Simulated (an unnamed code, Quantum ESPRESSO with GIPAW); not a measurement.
# ²⁷Al MAS NMR of Sr₅Al₈Si₅O₂₇ glass, calculated

Aluminosilicate glass of composition Sr₅Al₈Si₅O₂₇, as a cell of 45 atoms that classical molecular dynamics quenched from the melt and PBE relaxed. GIPAW shieldings (PBE, Quantum ESPRESSO) of its 8 Al atoms became shifts by a line fitted to 7 measured values of crystals (zero: Al³⁺ in water), with a scatter of 4.0 ppm, and field gradients by the unnamed code gave the quadrupolar shapes. The spectrum is drawn for fast spinning at 18.8 T, each atom's line broadened by 5 ppm. The legend counts the atoms of each kind, where the number in square brackets is that of bonded anions.

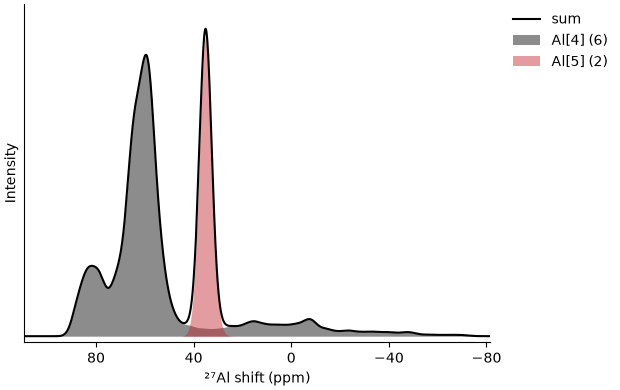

On average the isotropic shift is 73.1 ppm for Al[4] and 37.7 ppm for Al[5]. Each atom has its own shift. A real glass has so many that they merge into a smooth band; with 8 atoms single humps mean little. At 18.8 T the second-order quadrupolar effect moves the lines to the right of these isotropic shifts, by 14 ppm on average, and gives them a tail; both fall with the square of the field. Real glasses cool far more slowly; the model shows how kinds of atom differ, and its counts of them shouldn't be taken over.

Measured cost of this study's runs, whether or not they are used above (PBE, Sr5Al8Si5O27, 45 atoms), on shared hosts:

| program | run | k-mesh | cutoff | hardware | wall time |
| --- | --- | --- | --- | --- | --- |
| unnamed code | cell relaxation | 2×2×2 | 420 eV | 4 threads of Arm Neoverse V1 | 5.4 min |
| unnamed code | SCF and fields at the nuclei | 2×2×2 | 420 eV | 4 threads of Arm Neoverse V1 | 34 s |

Each time is that of one step. Some steps read the files of earlier runs, which need not all be listed here.

[This study's Quantum ESPRESSO runs used a patched development version (8.0dev).]
